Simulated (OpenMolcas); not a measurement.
# C2HF2Ge (SMILES C#[C][Ge]([F])[F]): a chain of runs

We compute a single-point energy (ROHF/ANO-RCC-MB), then the energy (CASSCF(3,3)/ANO-RCC-VDZP), then the energy along one coordinate (CASPT2(3,3)/ANO-RCC-VDZP), then the energy along one coordinate (SC-NEVPT2(3,3)/ANO-RCC-VDZP), then the energy along one coordinate (MC-PDFT[tPBE](3,3)/ANO-RCC-VDZP) of C2HF2Ge. 

The calculation is run with OpenMolcas 26.06.

## Step 1: Starting point

C2HF2Ge has 6 atoms, charge 0, and is taken as a doublet. SMILES: `C#[C][Ge]([F])[F]`. The coordinates come from a PBE0-D4/def2-TZVP relaxation.

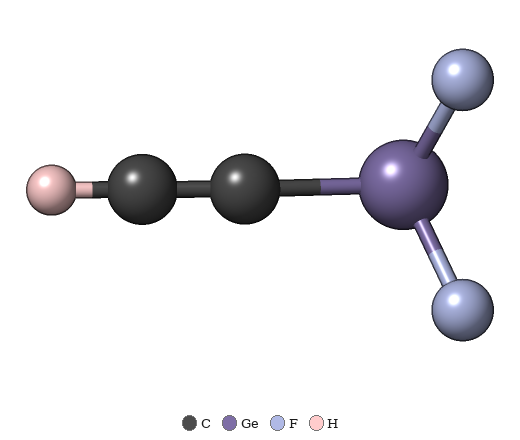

The structure, seen from a chosen angle (carbon dark grey, germanium purple, fluorine light blue, hydrogen pink).

## Step 2: A single-point energy at ROHF/ANO-RCC-MB (DKH2) (run 1)

The input, coord.xyz:

```xyz
6

C     -0.190100     0.518400     1.692900
C     -0.131400     0.204200     0.530300
Ge    -0.289600    -0.139700    -1.323100
F     -0.276600    -1.850600    -1.565100
F      1.142900     0.424100    -2.108200
H     -0.213200     0.779700     2.727000
```

The input, step1.inp:

```
&gateway
 coord=coord.xyz
 basis=ANO-RCC-MB
 group=NoSym

&seward

&scf
 uhf
 spin=2
 prorbitals=0

&rasscf
 fileorb=$Project.UnaOrb
 spin=2
 nactel=1 0 0
 inactive=31
 ras2=1
 outorbitals=Canonical
 orblisting=Nothing
```

Launch:

```bash
$ export MOLCAS_MEM=1860
$ pymolcas step1.inp > step1.log
```

Log, cut to the lines that bear on the results:

```text
--- Start Module: gateway ---
[...]
--- Stop Module: gateway /rc=_RC_ALL_IS_WELL_ ---
[...]
      Basis functions           39
[...]
--- Start Module: scf ---
[...]
       Convergence after  19 Iterations
[...]
::    Total SCF energy                              -2372.2328336624
[...]
      Total spin, S                                     0.5127691044
[...]
--- Stop Module: scf /rc=_RC_ALL_IS_WELL_ ---
[...]
--- Start Module: rasscf ---
[...]
      Number of active orbitals                  1
[...]
      Spin quantum number                      0.5
[...]
      Active orbitals                            1
[...]
      Number of CSFs                             1
[...]
      Number of root(s) required                 1
[...]
      Convergence after 10 iterations
[...]
      printout of CI-coefficients larger than  0.05 for root  1
      energy=   -2372.231026
      conf/sym  1     Coeff  Weight
             1  u   1.00000 1.00000
      Natural orbitals and occupation numbers for root  1
      sym 1:   1.000000
      ************************************************************************************************************************
      *                                                    Final results                                                     *
[...]
::    RASSCF root number  1 Total energy:  -2372.23102565
[...]
      Total electronic charge=   63.000000
      Total            charge=   -0.000000
[...]
      Dipole Moment (debye):
      Origin of the operator (angstrom)=   -0.0659   -0.2043   -1.0091
                   X= -2.4146E+00               Y=  1.7981E+00               Z=  1.2228E+00           Total=  3.2494E+00
      Quadrupole Moment (debye*angstrom):
[...]
--- Stop Module: rasscf /rc=_RC_ALL_IS_WELL_ ---
[...]
```

It took 12 s on 1 thread of Intel Xeon Platinum 8259CL at 2.50GHz (Skylake/Cascade Lake), shared host; peak memory 0.41 GiB.

## Step 3: The energy at CASSCF(3,3)/ANO-RCC-VDZP (DKH2, RICD fitting) (run 2)

coord.xyz is that of step 2.

The input, step2.input:

```
* C2HF2Ge CASSCF

&GATEWAY
  COORD = coord.xyz
  BASIS = ANO-RCC-MB
  GROUP = NoSym

&SEWARD

&RASSCF
  FILEORB = $CurrDir/step1.RasOrb
  ALTER = 1
  1 33 39
  SPIN = 2
  NACTEL = 3 0 0
  INACTIVE = 30
  RAS2 = 3
  ORBLISTING = Nothing
>>> COPY $Project.RunFile RUNFIL1
>>> COPY $Project.RasOrb INPORB

&GATEWAY
  COORD = coord.xyz
  BASIS = ANO-RCC-VDZP
  GROUP = NoSym
  RICD

&SEWARD
>>> COPY $Project.RunFile RUNFIL2

&EXPBAS

&RASSCF
  FILEORB = $Project.ExpOrb
  SPIN = 2
  NACTEL = 3 0 0
  INACTIVE = 30
  RAS2 = 3
  ORBLISTING = Nothing
```

Launch:

```bash
$ export MOLCAS_MEM=1860
$ pymolcas step2.input > step2.log
```

Log, cut to the lines that bear on the results:

```text
--- Start Module: gateway ---
[...]
      Basis functions           39
[...]
      Number of active orbitals                  3
[...]
      Spin quantum number                      0.5
[...]
      Active orbitals                            3
[...]
      Number of CSFs                             8
[...]
      Number of root(s) required                 1
[...]
      Convergence after 30 iterations
[...]
      printout of CI-coefficients larger than  0.05 for root  1
      energy=   -2372.257760
      conf/sym  111     Coeff  Weight
             1  2u0  -0.98280 0.96589
             8  0u2  -0.18429 0.03396
      Natural orbitals and occupation numbers for root  1
      sym 1:   1.931925   1.000000   0.068075
      ************************************************************************************************************************
      *                                                    Final results                                                     *
[...]
::    RASSCF root number  1 Total energy:  -2372.25776019
[...]
      Basis functions           88
[...]
      Convergence after 12 iterations
[...]
::    RASSCF root number  1 Total energy:  -2372.50544223
[...]
      Total electronic charge=   63.000000
      Total            charge=   -0.000000
[...]
```

Run time: 25 s. Hardware: 1 thread of Intel Xeon Platinum 8259CL at 2.50GHz (Skylake/Cascade Lake), shared host; peak memory 0.41 GiB.

(Part 1 of 4 ends here.)
